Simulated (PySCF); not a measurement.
C4H5BCl2

```yaml
atoms:
  - { symbol: C, position_ang: [-1.6562, -0.7355, 1.2276] }
  - { symbol: C, position_ang: [-1.0339, -0.7089, -0.1366] }
  - { symbol: C, position_ang: [0.2103, -0.4131, -0.3992] }
  - { symbol: C, position_ang: [1.4557, -0.0637, -0.6649] }
  - { symbol: B, position_ang: [1.8407, 1.4032, -0.9238] }
  - { symbol: Cl, position_ang: [0.6471, 2.6891, -0.9108] }
  - { symbol: Cl, position_ang: [3.5152, 1.8220, -1.2478] }
  - { symbol: H, position_ang: [-2.4858, -0.0128, 1.2849] }
  - { symbol: H, position_ang: [-2.0743, -1.7311, 1.4459] }
  - { symbol: H, position_ang: [-0.9261, -0.4856, 2.0088] }
  - { symbol: H, position_ang: [-1.6752, -0.9508, -0.9954] }
  - { symbol: H, position_ang: [2.2313, -0.8401, -0.6957] }
```

Geometry: PBE0-D3(BJ)/def2-SVP.

Theory: B3LYP/def2-SVPD, SCF density, gas phase in PySCF 2.14.0.

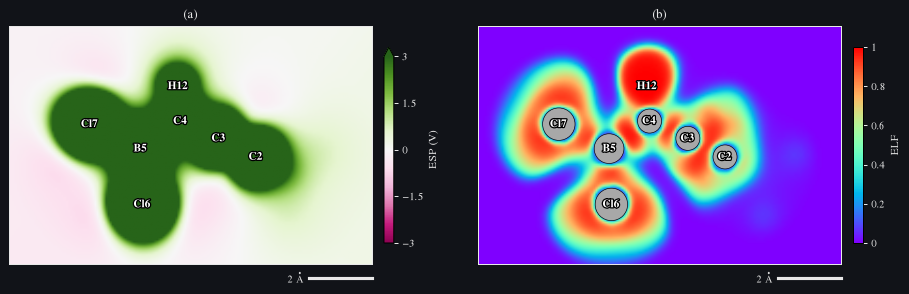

Figure 1. (a) electrostatic potential; (b) electron localisation function on the plane of atoms C3, C4 and H12. Grey discs cover the atomic cores in the ELF map.

Q: Interpret the plot.

A:
- The plane passes through C, B, Cl and H nuclei.
- C–C (1.31 Å): the ELF peaks at about 0.95 between the atoms (a multiple bond).
- C–B (1.54 Å): the ELF peaks at about 0.95 between the atoms; a covalent bond.
- B–Cl (1.75 Å): the ELF peaks at about 0.90 between the atoms (a shared but strongly polarised pair).
- C–H (1.10 Å): the ELF climbs to about 1 towards the hydrogen, as it does in any bond to H (an ordinary covalent bond to hydrogen).
- The ELF also peaks beside Cl6 and Cl7, away from the bonds: lone-pair regions.
- In this plane, outside the dense part of the molecule, the potential is most negative (−0.7 V) near Cl6.

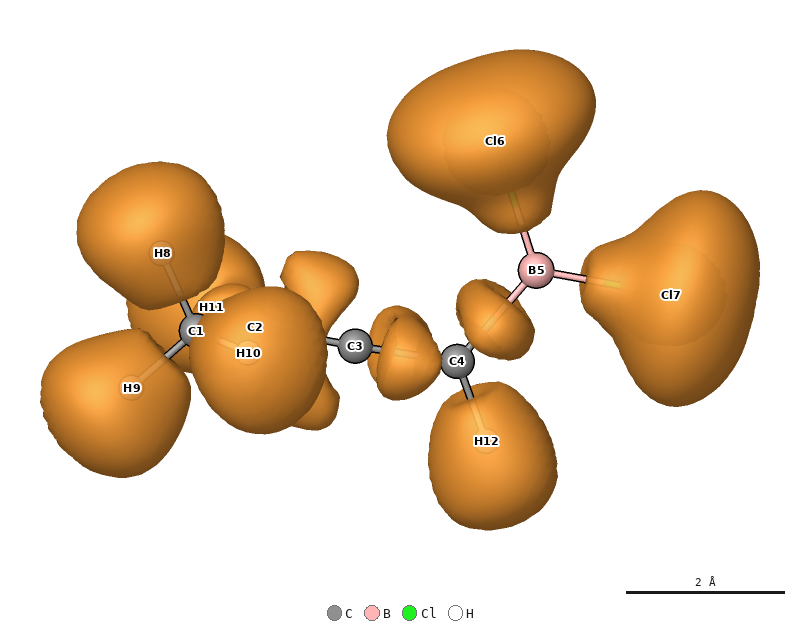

Figure 2. Isosurface of the ELF at 0.75 (orange), seen at a tilt. Core shells and regions of very low density are left out.

Q: Where are the electrons localised?

A: The ELF exceeds this value in one region between bonded B–C atoms (shared pairs), three regions between bonded C–C atoms (shared pairs), five regions around hydrogen nuclei and two regions on Cl in which the atom's valence shell and bonds are merged.

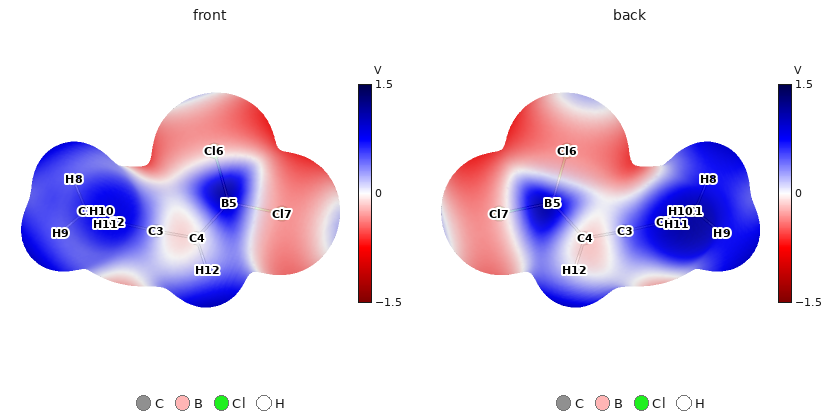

Figure 3. The molecular electrostatic potential painted on the density surface at 0.002 e/bohr³, seen from the front and from behind; the colour scale runs from red (negative) to blue (positive).

Q: Describe the electrostatic potential map.

A: The most negative region (about −0.6 V) lies over Cl6 and Cl7, the most positive (about +1.1 V) over B5 and H11. Cl6 shows a σ-hole: about +0.2 V at the tip opposite its bond, against about −0.4 V on its flanks. Cl7 shows a σ-hole: about +0.2 V at the tip opposite its bond, against about −0.4 V on its flanks.

Q: How polar is the molecule by this calculation?

A: Its dipole moment is 2.79 D.

Timing: the TDDFT B3LYP/def2-SVPD run behind this (12 atoms in its input) took 2 min on one thread of Arm Neoverse V2, with a peak memory of 0.93 GiB. The host was shared, so the time is rough.
